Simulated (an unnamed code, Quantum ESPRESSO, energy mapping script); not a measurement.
# CrCuO2 in the delafossite structure: exchange couplings from total energies

How strongly do the moments of CrCuO2 in the delafossite structure couple under PBE+U (3.78 eV), QE, GBRV? The plan is to run several orders and fit a Heisenberg model.

Program: Quantum ESPRESSO 7.5. Level of theory: PBE with U = 3.78 eV on Cr d, ortho-atomic projectors, cutoff 340 eV; plane waves, U on orthogonalised atomic orbitals unless named otherwise, collinear spin, no spin–orbit coupling. Results are calculated unless marked as measured.

**1. Starting point**

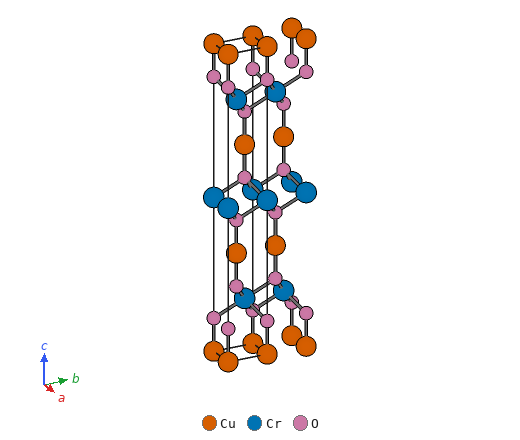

The cell as given, slightly off an axis (copper orange, chromium blue, oxygen pink). 1×2×1 cells are drawn. This picture shows the conventional cell, with its axes. Some periodic images of atoms are drawn too.

Structure file:

```cif
data_structure
_symmetry_space_group_name_H-M 'R-3m:H'
_symmetry_Int_Tables_number 166
_cell_length_a 2.9681
_cell_length_b 2.9681
_cell_length_c 16.8765
_cell_angle_alpha 90.000
_cell_angle_beta 90.000
_cell_angle_gamma 120.000
_cell_volume 128.75
loop_
_atom_site_label
_atom_site_type_symbol
_atom_site_symmetry_multiplicity
_atom_site_Wyckoff_symbol
_atom_site_fract_x
_atom_site_fract_y
_atom_site_fract_z
_atom_site_occupancy
Cu1 Cu 3 a 0.00000 0.00000 0.00000 1
Cr1 Cr 3 b 0.33333 0.66667 0.16667 1
O1 O 6 c 0.00000 0.00000 0.10768 1
```

This cell was built for the study (delafossite prototype, lattice guessed from radii), not taken from an experiment; the compound need not form in this structure.

The cell was relaxed beforehand in the unnamed code under PBEsol with U = 3.68 eV on Cr d, ortho-atomic projectors, D3(BJ) dispersion, from parallel moments.

The U corrects the self-interaction that lets semilocal functionals spread d and f electrons too far. Its value here is typed, not computed. These runs use Quantum ESPRESSO. Settings are also changed on purpose: cutoff 340 eV.

**2. Run 1 (parallel; cell A, 8 atoms)**

The parallel order is the zero of energy for this cell and mesh.

The potential files are GBRV's for PBE; pw.x takes the functional from them. The tables below number the atoms in the order of the source structure, while pw.in lists the atoms with a U first.

The input, pw.in:

```
&control
  calculation = 'scf'
  prefix = 'pw'
  outdir = './tmp/'
  pseudo_dir = './pseudo/'
  verbosity = 'low'
/
&system
  ibrav = 0
  nat = 8
  ntyp = 3
  ecutwfc = 24.9895
  ecutrho = 199.916
  nbnd = 67
  occupations = 'smearing'
  smearing = 'fd'
  degauss = 0.00367493
  nspin = 2
  starting_magnetization(1) = 0.2143
/
&electrons
  conv_thr = 2.0e-08
  electron_maxstep = 120
  mixing_beta = 0.3
  mixing_mode = 'plain'
/
ATOMIC_SPECIES
  Cr 51.9961 Cr.upf
  Cu 63.5460 Cu.upf
  O 15.9990 O.upf
CELL_PARAMETERS angstrom
  -1.48403568 2.57042520 0.00000000
  -4.45210704 -2.57042520 0.00000000
  1.48403568 0.85680840 5.62551626
ATOMIC_POSITIONS crystal
  Cr 0.50000000 0.00000000 0.50000000
  Cr 0.00000000 0.50000000 0.50000000
  Cu 0.50000000 0.50000000 0.00000000
  Cu 0.00000000 0.00000000 0.00000000
  O 0.50000000 0.60767756 0.32303268
  O 0.00000000 0.10767756 0.32303268
  O 0.50000000 0.39232244 0.67696732
  O 0.00000000 0.89232244 0.67696732
K_POINTS automatic
  7 4 4 0 0 0
HUBBARD {ortho-atomic}
U Cr-3d 3.78
```

The run is started by

```sh
$ OMP_NUM_THREADS=1 mpirun -n 8 pw.x -nk 8 -in pw.in > pw.out
```

Log:

```text
Program PWSCF v.7.5 starts
[...]
unit-cell volume          =     579.2530 (a.u.)^3
     number of atoms/cell      =            8
[...]
number of electrons       =        90.00
     number of Kohn-Sham states=           67
     kinetic-energy cutoff     =      24.9895  Ry
     charge density cutoff     =     199.9160  Ry
     scf convergence threshold =      2.0E-08
[...]
Exchange-correlation= SLA  PW   PBE  PBE
[...]
Hubbard projectors: ortho-atomic
     Hubbard parameters of DFT+U (Dudarev formulation) in eV:
[...]
atomic species   magnetization
[...]
4 Sym. Ops., with inversion, found
[...]
number of k points=    40  Fermi-Dirac smearing, width (Ry)=  0.0037
[...]
Number of occupied Hubbard levels =    6.8000
     Atomic wfc used for Hubbard projectors are orthogonalized
[...]
iteration #  1     ecut=    24.99 Ry     beta= 0.30
[...]
Number of occupied Hubbard levels =    8.5926
[...]
total energy              =   -1279.52885474 Ry
     estimated scf accuracy    <      18.23136979 Ry
     total magnetization       =     6.96 Bohr mag/cell
     absolute magnetization    =     7.69 Bohr mag/cell
     iteration #  2     ecut=    24.99 Ry     beta= 0.30
[...]
total energy              =   -1284.31411603 Ry
     estimated scf accuracy    <      19.30813204 Ry
     total magnetization       =     2.10 Bohr mag/cell
     absolute magnetization    =     3.59 Bohr mag/cell
     iteration #  3     ecut=    24.99 Ry     beta= 0.30
[...]
total energy              =   -1286.03942820 Ry
     estimated scf accuracy    <       2.23872106 Ry
     total magnetization       =     6.00 Bohr mag/cell
     absolute magnetization    =     6.92 Bohr mag/cell
     iteration #  4     ecut=    24.99 Ry     beta= 0.30
[...]
total energy              =   -1286.18936337 Ry
     estimated scf accuracy    <       0.59429189 Ry
     total magnetization       =     6.00 Bohr mag/cell
     absolute magnetization    =     6.59 Bohr mag/cell
     iteration #  5     ecut=    24.99 Ry     beta= 0.30
[...]
total energy              =   -1286.07310840 Ry
     estimated scf accuracy    <       0.39340492 Ry
     total magnetization       =     6.00 Bohr mag/cell
     absolute magnetization    =     6.58 Bohr mag/cell
     iteration #  6     ecut=    24.99 Ry     beta= 0.30
[...]
total energy              =   -1286.12725252 Ry
     estimated scf accuracy    <       0.17935524 Ry
     total magnetization       =     6.00 Bohr mag/cell
     absolute magnetization    =     6.64 Bohr mag/cell
     iteration #  7     ecut=    24.99 Ry     beta= 0.30
[...]
total energy              =   -1286.16374098 Ry
     estimated scf accuracy    <       0.02403854 Ry
     total magnetization       =     6.00 Bohr mag/cell
     absolute magnetization    =     6.54 Bohr mag/cell
     iteration #  8     ecut=    24.99 Ry     beta= 0.30
[...]
total energy              =   -1286.16471388 Ry
     estimated scf accuracy    <       0.00411570 Ry
     total magnetization       =     6.00 Bohr mag/cell
     absolute magnetization    =     6.51 Bohr mag/cell
     iteration #  9     ecut=    24.99 Ry     beta= 0.30
[...]
total energy              =   -1286.16566011 Ry
     estimated scf accuracy    <       0.00027398 Ry
     total magnetization       =     6.00 Bohr mag/cell
     absolute magnetization    =     6.46 Bohr mag/cell
     iteration # 10     ecut=    24.99 Ry     beta= 0.30
[...]
total energy              =   -1286.16593400 Ry
     estimated scf accuracy    <       0.00024277 Ry
     total magnetization       =     6.00 Bohr mag/cell
     absolute magnetization    =     6.43 Bohr mag/cell
     iteration # 11     ecut=    24.99 Ry     beta= 0.30
[...]
total energy              =   -1286.16604218 Ry
     estimated scf accuracy    <       0.00003793 Ry
     total magnetization       =     6.00 Bohr mag/cell
     absolute magnetization    =     6.43 Bohr mag/cell
     iteration # 12     ecut=    24.99 Ry     beta= 0.30
[...]
total energy              =   -1286.16611357 Ry
     estimated scf accuracy    <       0.00003199 Ry
     total magnetization       =     6.00 Bohr mag/cell
     absolute magnetization    =     6.42 Bohr mag/cell
     iteration # 13     ecut=    24.99 Ry     beta= 0.30
[...]
total energy              =   -1286.16615599 Ry
     estimated scf accuracy    <       0.00000217 Ry
     total magnetization       =     6.00 Bohr mag/cell
     absolute magnetization    =     6.41 Bohr mag/cell
     iteration # 14     ecut=    24.99 Ry     beta= 0.30
[...]
total energy              =   -1286.16617220 Ry
     estimated scf accuracy    <       0.00000018 Ry
[...]
SPIN  2
     eigenvalues:
[...]
eigenvectors (columns):
[...]
occupation matrix ns (before diag.):
       0.044  0.000  0.000  0.000  0.000
       0.000  0.140 -0.000  0.000  0.069
       0.000 -0.000  0.140  0.069  0.000
       0.000  0.000  0.069  0.115 -0.000
       0.000  0.069  0.000 -0.000  0.115
     Number of occupied Hubbard levels =    8.3119
 ------ SPIN UP ------------
          k = 0.0000 0.0000 0.0000 (  1207 PWs)   bands (ev):
  -100.6303-100.6153 -61.8783 -61.8549 -58.0430 -58.0258 -57.8069 -57.8069
   -57.7894 -57.7504 -33.1479 -33.0431 -33.0337 -33.0208 -33.0206 -33.0154
    -8.4319  -7.2505  -6.9481  -6.8571   3.3100   3.7762   5.7645   5.8839
     5.9863   5.9865   6.6497   7.7124   8.0248   8.0404   8.2137   8.3419
     8.7334   8.7334   9.1988   9.1989   9.2493   9.4287   9.4894   9.4935
    10.0250  10.0250  10.4270  10.4583  10.4584  10.7660  11.0241  11.8119
    14.2492  14.2689  14.8411  14.9659  14.9662  14.9666  18.6079  18.8196
    20.6482  21.1971  24.2783  24.5716  24.6730  24.8227  26.1704  26.6485
    29.0289  29.0289  30.1896
          k = 0.0000 0.0000 0.1319 (  1233 PWs)   bands (ev):
  -100.6388-100.6288 -61.8803 -61.8576 -58.0593 -58.0557 -57.8154 -57.8113
   -57.8112 -57.7812 -33.1738 -33.0671 -33.0618 -33.0260 -33.0248 -33.0246
    -8.3676  -7.2094  -6.9966  -6.9612   3.6711   3.8566   5.4609   6.0042
     6.0044   6.1872   6.6518   7.0578   7.1998   7.7950   8.2175   8.7104
[...]
28.7846  28.7846  30.0497
          k =-0.0000 0.0000-0.2638 (  1238 PWs)   bands (ev):
  -100.6399-100.6310 -61.8805 -61.8582 -58.0673 -58.0665 -57.8122 -57.8122
[...]
28.6168  28.6168  29.9310
          k =-0.1250-0.0722 0.0440 (  1226 PWs)   bands (ev):
  -100.6314-100.6288 -61.8752 -61.8608 -58.0536 -58.0338 -57.8093 -57.8084
[...]
27.3250  27.6635  28.2599
          k =-0.1250-0.0722 0.1759 (  1222 PWs)   bands (ev):
  -100.6319-100.6221 -61.8755 -61.8589 -58.0539 -58.0467 -57.8076 -57.7940
[...]
27.8527  28.0472  28.0734
          k =-0.1250-0.0722-0.2198 (  1234 PWs)   bands (ev):
  -100.6395-100.6251 -61.8775 -61.8593 -58.0599 -58.0497 -57.8236 -57.8107
[...]
[... cut ...]
[...]
26.6272  26.8687  27.6658
          k =-0.1429 0.2474 0.1319 (  1229 PWs)   bands (ev):
  -100.6565-100.6518 -58.6708 -58.6556 -58.0813 -58.0720 -57.8317 -57.8280
[...]
26.7581  27.0239  27.8611
          k =-0.1429 0.2474-0.2638 (  1218 PWs)   bands (ev):
  -100.6526-100.6455 -58.6701 -58.6542 -58.0702 -58.0610 -57.8267 -57.8174
[...]
26.2401  27.3519  27.9447
          k =-0.2679 0.1753 0.0440 (  1215 PWs)   bands (ev):
  -100.6494-100.6462 -58.6662 -58.6576 -58.0787 -58.0597 -57.8258 -57.8191
[...]
26.5649  27.0938  28.1945
          k =-0.2679 0.1753 0.1759 (  1220 PWs)   bands (ev):
  -100.6515-100.6469 -58.6664 -58.6581 -58.0751 -58.0691 -57.8375 -57.8165
[...]
26.6511  27.0536  27.5527
          k =-0.2679 0.1753-0.2198 (  1224 PWs)   bands (ev):
[...]
k =-0.2679 0.1753-0.0879 (  1215 PWs)   bands (ev):
[...]
k = 0.1071 0.3918-0.0879 (  1222 PWs)   bands (ev):
[...]
k = 0.1071 0.3918 0.0440 (  1222 PWs)   bands (ev):
[...]
k = 0.1071 0.3918-0.3517 (  1220 PWs)   bands (ev):
[...]
k =-0.2143 0.3712 0.0000 (  1223 PWs)   bands (ev):
[...]
k =-0.2143 0.3712 0.1319 (  1216 PWs)   bands (ev):
[...]
k =-0.2143 0.3712-0.2638 (  1210 PWs)   bands (ev):
[...]
k =-0.3393 0.2990 0.0440 (  1213 PWs)   bands (ev):
[...]
k =-0.3393 0.2990 0.1759 (  1212 PWs)   bands (ev):
[...]
k =-0.3393 0.2990-0.2198 (  1211 PWs)   bands (ev):
  -100.6519-100.6427 -58.6606 -58.6551 -58.0800 -58.0714 -57.8260 -57.8096
[...]
26.8843  26.9842  27.3174
          k =-0.3393 0.2990-0.0879 (  1211 PWs)   bands (ev):
  -100.6495-100.6443 -58.6601 -58.6555 -58.0773 -58.0713 -57.8189 -57.8106
[...]
27.1595  27.4111  27.7428
          k = 0.0357 0.5155-0.0879 (  1214 PWs)   bands (ev):
  -100.6493-100.6493 -58.6586 -58.6586 -58.0841 -58.0841 -57.8186 -57.8186
[...]
26.8692  26.8692  28.0663
          k = 0.0357 0.5155 0.0440 (  1205 PWs)   bands (ev):
  -100.6471-100.6396 -58.6578 -58.6562 -58.0730 -58.0631 -57.8196 -57.8080
[...]
26.7926  27.0313  27.6782
          k = 0.0357 0.5155-0.3517 (  1214 PWs)   bands (ev):
  -100.6478-100.6478 -58.6578 -58.6578 -58.0806 -58.0806 -57.8285 -57.8285
[...]
6.2835   6.2835   7.1883   7.1884   7.7438   7.7439   8.0050   8.0051
     9.3144   9.3144  10.3166  10.3166  10.5028  10.5028  10.8871  10.8872
    11.4987  11.4988  14.5489  14.5490  15.0516  15.0517  16.0550  16.0550
    16.1371  16.1371  16.5479  16.5480  16.8904  16.8905  19.1214  19.1215
    21.6419  21.6419  24.4360  24.4360  24.6287  24.6288  25.7281  25.7281
    26.9505  26.9505  27.6445
     the Fermi energy is    12.5915 ev
!    total energy              =   -1286.16618769 Ry
     estimated scf accuracy    <          7.9E-09 Ry
     smearing contrib. (-TS)   =      -0.00000000 Ry
     internal energy E=F+TS    =   -1286.16618769 Ry
     The total energy is F=E-TS. E is the sum of the following terms:
     one-electron contribution =    -823.40418110 Ry
     hartree contribution      =     457.80378274 Ry
     xc contribution           =    -151.88097656 Ry
     ewald contribution        =    -768.94045595 Ry
     Hubbard energy            =       0.25564318 Ry
     total magnetization       =     6.00 Bohr mag/cell
     absolute magnetization    =     6.40 Bohr mag/cell
     convergence has been achieved in  16 iterations
=------------------------------------------------------------------------------=
   JOB DONE.
=------------------------------------------------------------------------------=
```

Wall time 25 s (8 MPI ranks of Arm Neoverse V2, shared host); peak memory 0.74 GiB.

The run ends ferromagnetic.

**3. Order 2: compensated +−, cell A of 8 atoms**

This order reverses 4 of the 6 neighbours at 2.97 Å, 4 of the 6 neighbours at 5.14 Å and 4 of the 6 neighbours at 5.88 Å, counted for an average magnetic atom.

pw.in: that of step 2 with these lines changed.

```diff
@@ -10,6 +10,6 @@
   nat = 8
-  ntyp = 3
+  ntyp = 4
   ecutwfc = 24.9895
   ecutrho = 199.916
-  nbnd = 67
+  nbnd = 64
   occupations = 'smearing'
@@ -19,2 +19,3 @@
   starting_magnetization(1) = 0.2143
+  starting_magnetization(2) = -0.2143
 /
@@ -27,3 +28,4 @@
 ATOMIC_SPECIES
-  Cr 51.9961 Cr.upf
+  Cr1 51.9961 Cr.upf
+  Cr2 51.9961 Cr.upf
   Cu 63.5460 Cu.upf
@@ -35,4 +37,4 @@
 ATOMIC_POSITIONS crystal
-  Cr 0.50000000 0.00000000 0.50000000
-  Cr 0.00000000 0.50000000 0.50000000
+  Cr1 0.50000000 0.00000000 0.50000000
+  Cr2 0.00000000 0.50000000 0.50000000
   Cu 0.50000000 0.50000000 0.00000000
@@ -46,2 +48,3 @@
 HUBBARD {ortho-atomic}
-U Cr-3d 3.78
+U Cr1-3d 3.78
+U Cr2-3d 3.78
```

Log:

```text
[banner, memory and clock lines left out]
Program PWSCF v.7.5 starts
[...]
unit-cell volume          =     579.2530 (a.u.)^3
     number of atoms/cell      =            8
[...]
number of electrons       =        90.00
     number of Kohn-Sham states=           64
     kinetic-energy cutoff     =      24.9895  Ry
     charge density cutoff     =     199.9160  Ry
     scf convergence threshold =      2.0E-08
[...]
Exchange-correlation= SLA  PW   PBE  PBE
[...]
Hubbard projectors: ortho-atomic
     Hubbard parameters of DFT+U (Dudarev formulation) in eV:
[...]
atomic species   magnetization
[...]
4 Sym. Ops., with inversion, found
[...]
number of k points=    40  Fermi-Dirac smearing, width (Ry)=  0.0037
[...]
Number of occupied Hubbard levels =    6.8000
     Atomic wfc used for Hubbard projectors are orthogonalized
[...]
iteration #  1     ecut=    24.99 Ry     beta= 0.30
[...]
Number of occupied Hubbard levels =    8.5541
[...]
total energy              =   -1279.56627229 Ry
     estimated scf accuracy    <      18.16559599 Ry
     total magnetization       =     0.00 Bohr mag/cell
     absolute magnetization    =     7.33 Bohr mag/cell
     iteration #  2     ecut=    24.99 Ry     beta= 0.30
[...]
total energy              =   -1284.34437168 Ry
     estimated scf accuracy    <      18.70154119 Ry
     total magnetization       =    -0.00 Bohr mag/cell
     absolute magnetization    =     3.31 Bohr mag/cell
     iteration #  3     ecut=    24.99 Ry     beta= 0.30
[...]
total energy              =   -1286.03991193 Ry
     estimated scf accuracy    <       2.18172271 Ry
     total magnetization       =     0.00 Bohr mag/cell
     absolute magnetization    =     6.84 Bohr mag/cell
[...]
total energy              =   -1286.16673073 Ry
[...]
iteration # 15     ecut=    24.99 Ry     beta= 0.30
[...]
total energy              =   -1286.16673838 Ry
     estimated scf accuracy    <       0.00000006 Ry
     total magnetization       =     0.00 Bohr mag/cell
     absolute magnetization    =     6.36 Bohr mag/cell
     iteration # 16     ecut=    24.99 Ry     beta= 0.30
[...]
Magnetic moment per site  (integrated on atomic sphere of radius R)
     atom   1 (R=0.275)  charge= 10.9331  magn=  2.4983
     atom   2 (R=0.275)  charge= 10.9308  magn= -2.4975
[...]
-8.4080  -7.2449  -6.9502  -6.8646   3.6719   4.2043   5.9515   6.0036
     6.3961   6.5037   6.8890   7.7245   8.0320   8.0345   8.2505   8.6380
[...]
k = 0.0000 0.0000 0.1319 (  1233 PWs)   bands (ev):
  -100.6440-100.6190 -61.9071 -58.7403 -58.0727 -58.0403 -57.8210 -57.8086
[...]
k =-0.0000 0.0000-0.2638 (  1238 PWs)   bands (ev):
  -100.6454-100.6209 -61.9075 -58.7407 -58.0820 -58.0498 -57.8197 -57.8096
[...]
k =-0.1250-0.0722 0.0440 (  1226 PWs)   bands (ev):
[...]
k =-0.1250-0.0722 0.1759 (  1222 PWs)   bands (ev):
[...]
[... cut ...]
[...]
k =-0.1429 0.2474 0.0000 (  1231 PWs)   bands (ev):
[...]
k =-0.1429 0.2474 0.1319 (  1229 PWs)   bands (ev):
[...]
k =-0.1429 0.2474-0.2638 (  1218 PWs)   bands (ev):
[...]
k =-0.2679 0.1753 0.0440 (  1215 PWs)   bands (ev):
[...]
k =-0.2679 0.1753-0.2198 (  1224 PWs)   bands (ev):
[...]
k =-0.2679 0.1753-0.0879 (  1215 PWs)   bands (ev):
[...]
k = 0.1071 0.3918-0.0879 (  1222 PWs)   bands (ev):
[...]
k = 0.1071 0.3918 0.0440 (  1222 PWs)   bands (ev):
[...]
k = 0.1071 0.3918-0.3517 (  1220 PWs)   bands (ev):
[...]
k =-0.2143 0.3712-0.2638 (  1210 PWs)   bands (ev):
[...]
k =-0.3393 0.2990 0.0440 (  1213 PWs)   bands (ev):
[...]
k =-0.3393 0.2990 0.1759 (  1212 PWs)   bands (ev):
[...]
k =-0.3393 0.2990-0.2198 (  1211 PWs)   bands (ev):
[...]
k =-0.3393 0.2990-0.0879 (  1211 PWs)   bands (ev):
[...]
k = 0.0357 0.5155-0.0879 (  1214 PWs)   bands (ev):
[...]
k = 0.0357 0.5155 0.0440 (  1205 PWs)   bands (ev):
  -100.6313-100.6071 -61.8944 -58.7269 -58.0589 -58.0252 -57.7996 -57.7892
[...]
k = 0.0357 0.5155-0.3517 (  1214 PWs)   bands (ev):
  -100.6352-100.6122 -61.8960 -58.7277 -58.0708 -58.0386 -57.8118 -57.8048
[...]
15.0128  15.7285  15.7636  16.0283  16.4665  16.7008  19.0476  19.0607
    21.3931  21.4145  24.3253  24.3554  24.4263  24.6020  24.9031  25.5103
     the Fermi energy is    12.6681 ev
!    total energy              =   -1286.16674587 Ry
     estimated scf accuracy    <          6.6E-09 Ry
     smearing contrib. (-TS)   =      -0.00000000 Ry
     internal energy E=F+TS    =   -1286.16674587 Ry
     The total energy is F=E-TS. E is the sum of the following terms:
     one-electron contribution =    -823.36253310 Ry
     hartree contribution      =     457.74845521 Ry
     xc contribution           =    -151.86983456 Ry
     ewald contribution        =    -768.94045595 Ry
     Hubbard energy            =       0.25762254 Ry
     total magnetization       =     0.00 Bohr mag/cell
     absolute magnetization    =     6.36 Bohr mag/cell
     convergence has been achieved in  16 iterations
```

Run time: 25 s. Hardware: 8 MPI ranks; peak memory 0.76 GiB; 3.3 min of CPU time.

The run ends antiferromagnetic, 3.80 meV a magnetic atom below the parallel order of its cell.

(Continued in part 2 of 2.)

[Logs and program files are shortened in this print: banners, set-up blocks, solver, clock and traceback lines can be left out without a mark of their own.]

[Logs are printed without paths, hosts, clocks, repeated set-up lines and the standing remarks that a program may print on its own settings, such as how far it seeks lower states.]

[Hosts, paths, dates, database ids (printed as entryN), source tags and the programs' standing remarks are cut or masked in the printed files.]

[Where a cell is said to come from a database of computed structures, the database is the Materials Project.]
